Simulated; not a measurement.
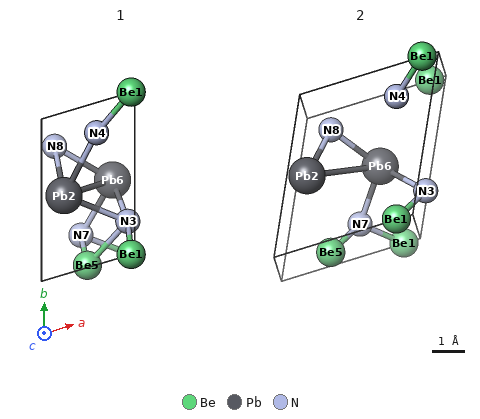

Two geometries of solid BePbN2 (built on the LiGaO2-166 type type), drawn at one scale. One is the start of a relaxation, the other its converged end. A ball-and-stick model of the cell of the calculation, reduced to other axes, seen along the c axis. Lengths and directions refer to the drawn axes.

Theory: DFT, PBEsol, plane waves, PAW. Set-up: plane-wave cutoff 420 eV; k-point mesh 6 × 4 × 6; occupations fermi dirac; smearing width 0.05 eV; no spin polarisation; cell and atoms relaxed; force threshold 0.01 eV/Å; at most 120 steps.

Which one is relaxed?

Structure 2 is the relaxed one. Case: shaken. Over 21 accepted moves (25 points after the start) the energy falls by 589 meV per atom. The largest force component goes from 2.3 to 0.0022 eV/Å. Pressure: −0.56 GPa at the start and 0.00 GPa at the end. At 4 points the geometry stayed and the basis and grid were re-selected for the new cell (energy shift of 87.7 meV per atom at most each time). The atom that moves furthest relative to the cell is N4 (0.63 Å roughly along +a). By element the largest moves are N 0.63 Å, Pb 0.59 Å, Be 0.55 Å. Cell: a 3.120 → 4.664 Å (+49.5 %), b 5.302 → 5.509 Å (+3.9 %), c 5.565 → 4.663 Å (−16.2 %), α 79.3° → 65.0°, β 89.8° → 90.0°, γ 73.6° → 65.0°. Volume +10.7 %. Near-neighbour distances that change, for instance: Be1–N4 2.123 → 3.773 Å, N3–Be5 2.149 → 3.773 Å, Pb2–N3 2.364 → 3.946 Å, Pb6–N7 2.375 → 3.946 Å. Among the angles between lasting bonds that change: N4–Be5–N7 177.5° → 101.1°, N3–Be1–N8 166.8° → 101.1°, Pb2–N7–Be5 170.5° → 106.5°. The space group (tolerance 0.01 Å) goes from P1 (No. 1) to P-4m2 (No. 115).

Cost: the PBEsol relaxation behind this (8 atoms in its input) took 9.1 min (wall time) on 2 threads of Intel Xeon at 2.5 GHz (Skylake/Cascade Lake), with a peak memory of 0.56 GiB. Launch command: `dft run input.yaml --threads 2 --pin off --max-ram 2211MiB --backend cpu --events-out ev --progress --plain --runs-dir out`. The host was shared with other jobs. The program was a development build.
